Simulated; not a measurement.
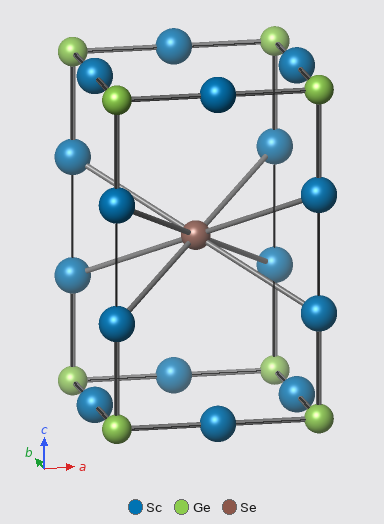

Ball-and-stick drawing of the structure, looking slightly off an axis. The conventional unit cell is outlined; an atom on or near a face, edge or corner is repeated at each equivalent position. Cell: a = 4.91 Å, b = 4.91 Å, c = 8.05 Å, α = 90.00°, β = 90.00°, γ = 90.00°.

Source of the structure: a structure type filled with these elements by a generator (whether the compound takes this form wasn't checked). Earlier steps of the study, as a rule a relaxation of our own, may have changed the cell and positions, so they can lie some per cent off the listed ones. A calculation with the program used it as input.

**What structure is drawn here?**

The material is Sc$_{4}$GeSe. Space group: P4/mmm (No. 123). Lattice: primitive tetragonal. Counting shared atoms by their share gives 4 Sc, 1 Ge, 1 Se, or 6 atoms.

Method used: DFT PBE, scalar-relativistic, plane waves, PAW. It ran with plane waves to 420 eV, k-points on an 8×8×6 grid, Gaussian smearing of 0.1 eV, no spin polarisation.

**Predict the gap.**

A metal: bands cross the Fermi level.

**How charged are the atoms, by the Bader scheme?**

Sc +1.04 e; Ge -2.90 e; Se -1.26 e.

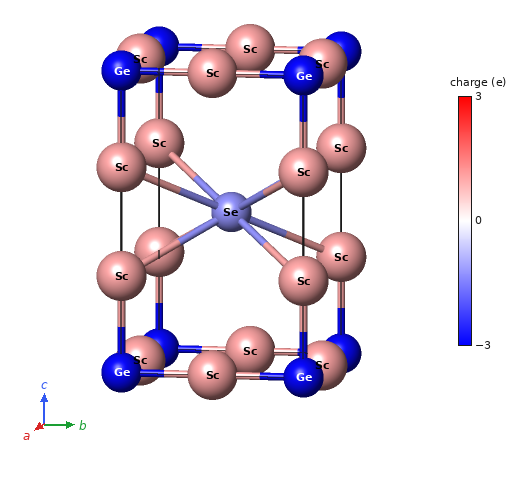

The atoms coloured by those charges. The run's cell of 6 atoms is drawn.

**Does the calculation find this structure at rest?**

Yes. All forces vanish to within 0.01 eV/Å. The pressure is 0.0 GPa, close to zero.

Cost: the PBE single point behind this (6 atoms in its input) took 5.8 min (wall time) on one thread of Intel Xeon at 2.5 GHz (Skylake/Cascade Lake), with a peak memory of 1 GiB. The command was `dft run input.yaml --threads 1 --pin off --max-ram 2560MiB --backend cpu --events-out ev --progress --plain --runs-dir out`. The host was shared, so the time is rough. The program was a development build.
